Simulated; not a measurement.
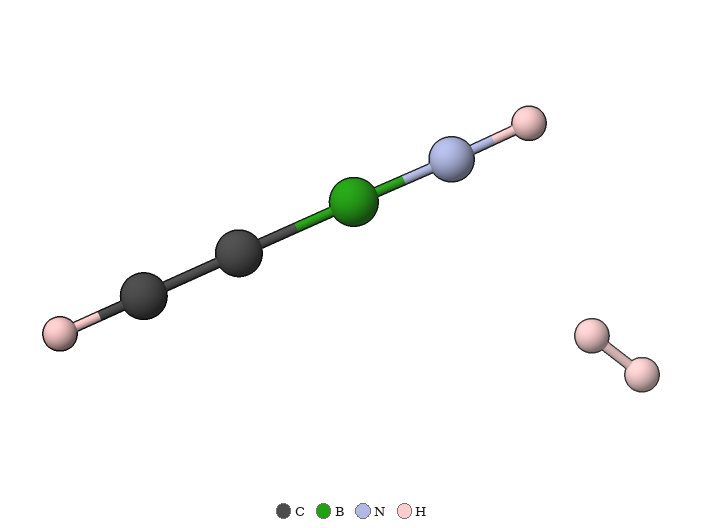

The structure as it stands in the input.

The calculation was set up as follows.

```yaml
crystal:
  periodic: [false, false, false]
  atoms:
    - {symbol: C, position_ang: [-0.733769, 2.077388, -1.553368]}
    - {symbol: C, position_ang: [-0.486207, 1.026271, -0.966763]}
    - {symbol: B, position_ang: [-0.186226, -0.240224, -0.256324]}
    - {symbol: N, position_ang: [0.073869, -1.307373, 0.354035]}
    - {symbol: H, position_ang: [-0.951414, 3.003403, -2.069368]}
    - {symbol: H, position_ang: [1.804313, -0.531116, 3.283354]}
    - {symbol: H, position_ang: [0.270919, -2.173440, 0.824722]}
    - {symbol: H, position_ang: [1.422213, -0.565677, 2.616012]}
basis:
  gaussian: {orbitals: def2-TZVP}
hamiltonian: {xc: pbe0, dispersion: d4}
relax: {f_tol: 0.005, max_steps: 200}
```

Command:

```sh
dft run in.yaml --threads 2 --pin off --events-out ev --progress --plain --max-ram 4352MiB
```

Result (its end):

```
860 factors; their error is unknown
mean field -4299.23209854 eV, -157.9938654972 hartree, gradient 8.1e-6 eV, S^2 0.000000; 1 other end points of the search recorded, 0 dependent functions left out
the calculation of the forces begins
reference -4299.23213105 eV, -157.9938666918 hartree; 14, 14 occupied and 134, 134 virtual orbitals, 860 factors
Total energy: -4299.32202208 eV, -157.9971701261 hartree
Atom 0 at    -0.671635     2.047273    -1.439791 Å, force     0.000408     0.000513     0.000820 eV/Å
Atom 1 at    -0.462267     0.982199    -0.918246 Å, force    -0.000623     0.000632    -0.001021 eV/Å
Atom 2 at    -0.205012    -0.324542    -0.277708 Å, force    -0.000113     0.000278    -0.000657 eV/Å
Atom 3 at     0.012748    -1.415282     0.262132 Å, force     0.000876    -0.000249     0.001675 eV/Å
Atom 4 at    -0.856773     2.990130    -1.901065 Å, force    -0.000085    -0.000621    -0.000167 eV/Å
Atom 5 at     1.793744    -0.285681     3.229020 Å, force    -0.001331    -0.000519    -0.002268 eV/Å
Atom 6 at     0.181256    -2.295791     0.685080 Å, force    -0.000445    -0.000625    -0.000607 eV/Å
Atom 7 at     1.421637    -0.409073     2.592880 Å, force     0.001313     0.000592     0.002226 eV/Å
Dipole moment:    -0.044284     0.149330    -0.099359 e Å
```

Time and hardware: a run of the PBE0-D4/def2-TZVP calculation behind this (8 atoms in its input) took 33 s on 2 threads of Intel Xeon Platinum 8259CL. The host was shared, so the time is rough. The program was a development build.
